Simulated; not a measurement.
# States layer by layer in H₂S on blue phosphorene, top site

The density of states of H₂S on blue phosphorene, top site, projected onto the atoms of each layer (PBE-D4, 6 × 6 k-points in the plane). Symbols along the top name the layers, the dashed line is the valence edge. The brightest or darkest 1 % of values share one colour.

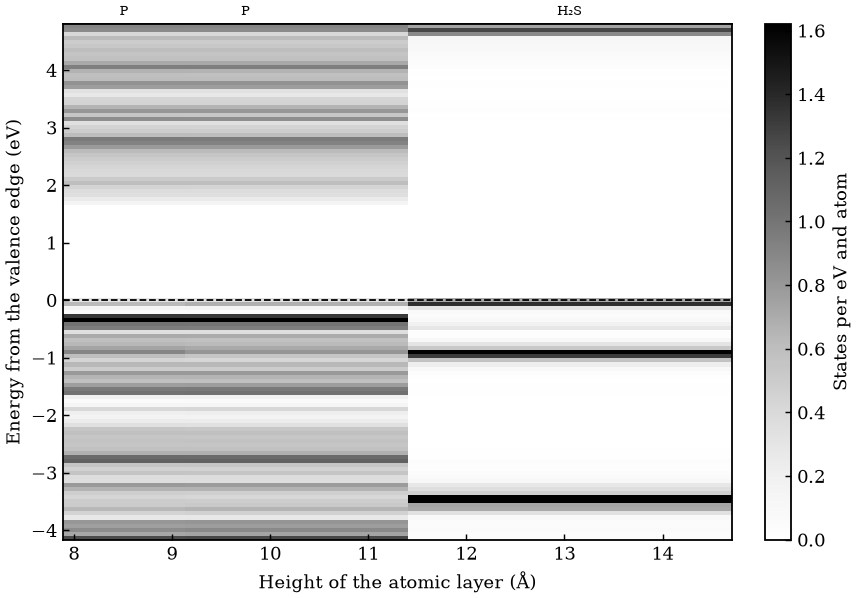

On this mesh of k-points the gap is 1.69 eV, and no layer has states in it. In the top 1 eV of the valence band the P layers at 8.5 and 9.8 Å have the most states per atom (0.70 per eV), in the lowest 1 eV of the conduction band the P layers at 8.5 and 9.8 Å (0.46).

Unless a measurement is named, the values are calculated.

Run time: 3.4 min on 4 threads of AMD EPYC 7B13 (Zen 3), shared host (SCF and DOS, PBE-D4, P18H2S, 21 atoms, k-mesh 6×6×1, cutoff 600 eV).
